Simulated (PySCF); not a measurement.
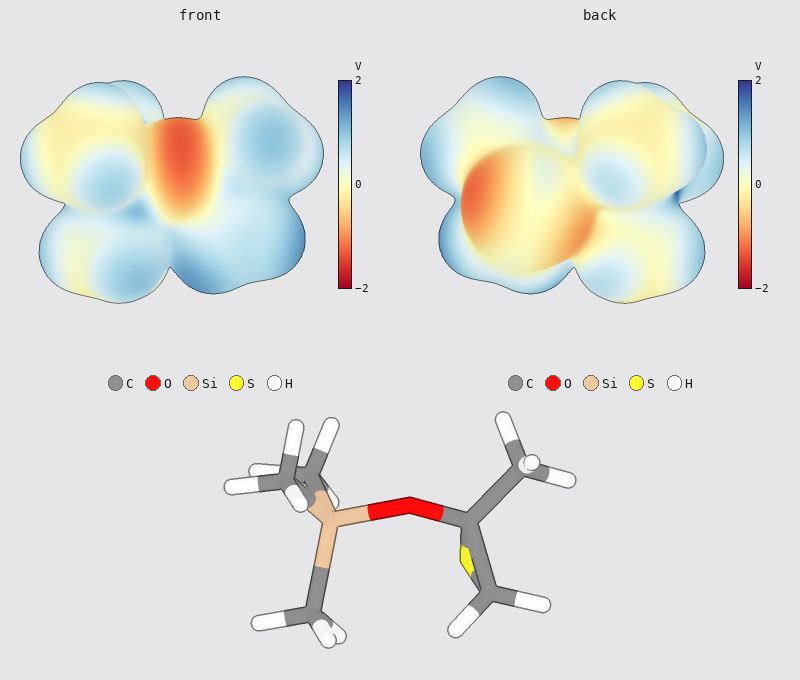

C6H14OSSi (SMILES C[C@]1(O[Si](C)(C)C)CS1). The molecular electrostatic potential painted on the density surface at 0.004 e/bohr³, seen from the front and from behind; red is negative and blue positive. The bare structure is drawn below in the same view.

Geometry: GFN2-xTB.

Theory: PySCF 2.14.0, PBE0/pcSseg-1, SCF density, gas phase, non-relativistic.

| atom | x (Å) | y (Å) | z (Å) |
| --- | --- | --- | --- |
| C | 2.8577 | 0.5354 | -0.4073 |
| C | 1.6405 | -0.0769 | 0.2440 |
| O | 0.5146 | 0.6332 | 0.0036 |
| Si | -1.0590 | 0.1804 | -0.2238 |
| C | -1.7618 | -0.7520 | 1.2852 |
| C | -1.2346 | -0.8726 | -1.8012 |
| C | -1.8590 | 1.8908 | -0.4038 |
| C | 1.7882 | -0.7766 | 1.5453 |
| S | 1.5414 | -1.9012 | 0.1575 |
| H | 3.7347 | -0.0878 | -0.2526 |
| H | 2.6824 | 0.6464 | -1.4744 |
| H | 3.0319 | 1.5224 | 0.0199 |
| H | -1.3047 | -1.7315 | 1.3907 |
| H | -1.5830 | -0.2023 | 2.2068 |
| H | -2.8324 | -0.9043 | 1.1966 |
| H | -0.8975 | -1.8940 | -1.6486 |
| H | -0.6425 | -0.4534 | -2.6099 |
| H | -2.2645 | -0.9117 | -2.1382 |
| H | -2.9296 | 1.7950 | -0.5400 |
| H | -1.6939 | 2.5036 | 0.4758 |
| H | -1.4656 | 2.4313 | -1.2577 |
| H | 2.7680 | -0.8236 | 2.0009 |
| H | 0.9638 | -0.7238 | 2.2414 |

**Which sites attract a positive test charge, and which a negative one?**

A positive charge is drawn to the negative regions and a negative charge to the positive ones. The most negative region (about −1.3 V) lies over O3, the most positive (about +1.4 V) over Si4 and H22. O3 is a likely acceptor of a hydrogen bond.

Cost: the PBE0/pcSseg-1 NMR shielding run behind this (23 atoms in its input) took 2 min of wall time on one thread of Arm Neoverse N1, with a peak memory of 1.1 GiB. The host was shared with other jobs, which can slow a run.
